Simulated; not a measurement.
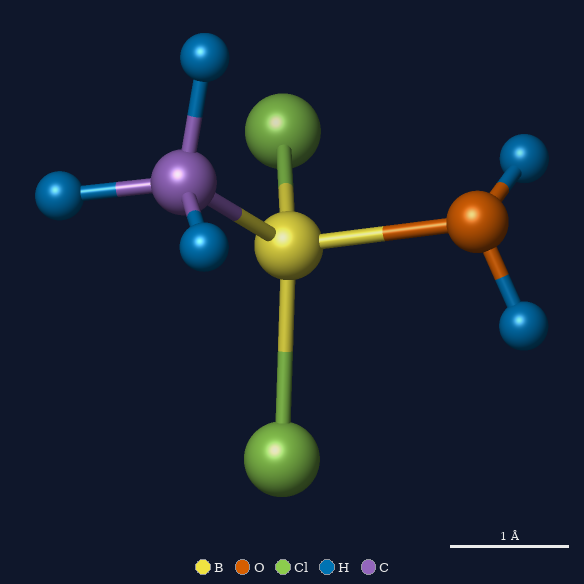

The picture comes from a calculation with the program.

A ball-and-stick model of a molecule. Every bond is drawn as one stick, whatever its order.

Q: What is the molecular formula?

A: CH5BCl2O, 10 atoms: 1 carbon, 5 hydrogen, 1 boron, 2 chlorine and 1 oxygen.

Q: How many bonds of each kind are drawn?

A: 3 C–H, 2 B–Cl, 2 O–H, 1 B–O, 1 C–B. Sticks follow a distance rule.

Q: How many sets of symmetry-equivalent atoms are there?

A: 7: 1 B, 1 O, 2 Cl, 2 H, 1 C, 2 H, 1 H.

Q: What is the point group of this geometry?

A: Cs.

Cost: a run of the PBE0-D4/def2-TZVP calculation behind this (10 atoms in its input) took 4.1 min of wall time on 4 threads of Intel Xeon at 2.5 GHz. The host was shared, so the time is rough. The program was a development build.
